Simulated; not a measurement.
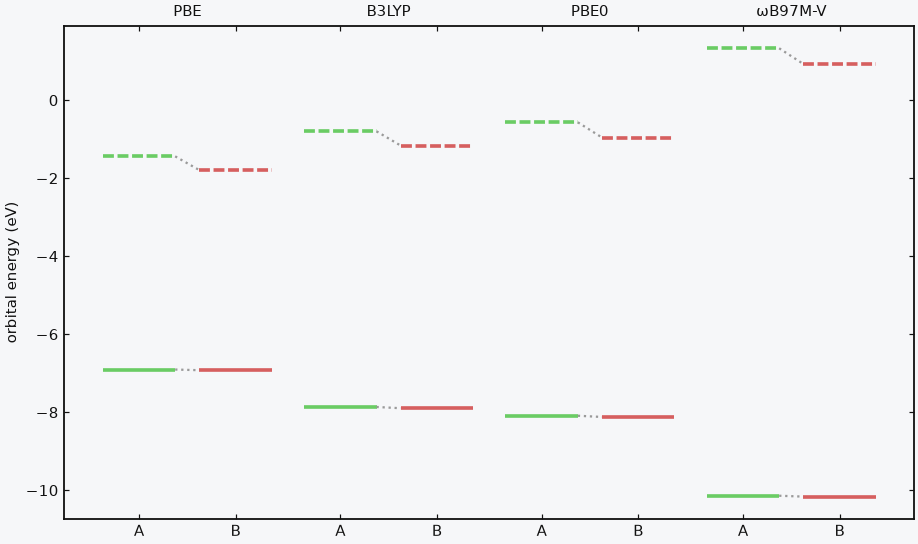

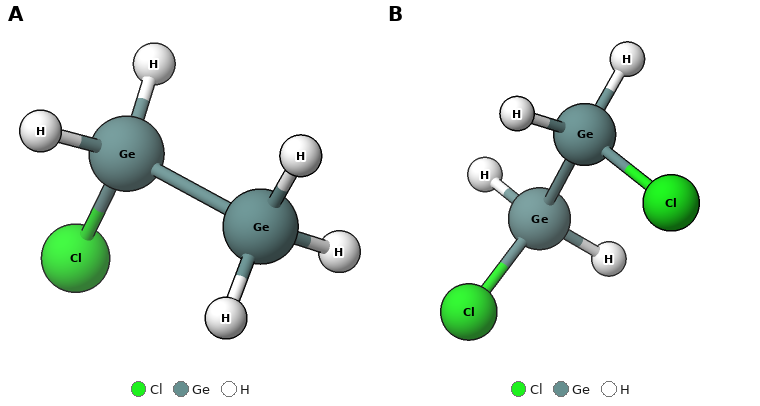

One change: A, Ge₂H₅Cl (SMILES [Cl][GeH2][GeH3]), becomes B, Ge₂H₄Cl₂ (SMILES [Cl][GeH2][GeH2][Cl]). H on Ge is replaced by Cl. HOMO (solid) and LUMO (dashed) computed in def2-TZVPP at PBE0-D4/def2-TZVP geometries, both minima by their frequencies, gas phase. Empty levels above zero depend strongly on the basis.

Question: What does the change do to HOMO and LUMO?

Answer: PBE: the HOMO falls by 0.02 eV, the LUMO falls by 0.35 eV, and the separation goes from 5.47 to 5.13 eV. B3LYP: the HOMO falls by 0.03 eV, the LUMO falls by 0.37 eV, and the separation goes from 7.07 to 6.73 eV. PBE0: the HOMO falls by 0.03 eV, the LUMO falls by 0.39 eV, and the separation goes from 7.52 to 7.16 eV. ωB97M-V: the HOMO falls by 0.02 eV, the LUMO falls by 0.40 eV, and the separation goes from 11.47 to 11.09 eV.

Question: Do the functionals agree on the effect?

Answer: They agree on the direction for both levels; the HOMO shift lies between −0.03 and −0.02 eV and the LUMO shift between −0.40 and −0.35 eV, while the separations themselves differ by up to 6.0 eV between functionals.

Known limits of this run: one conformer of each flexible molecule.
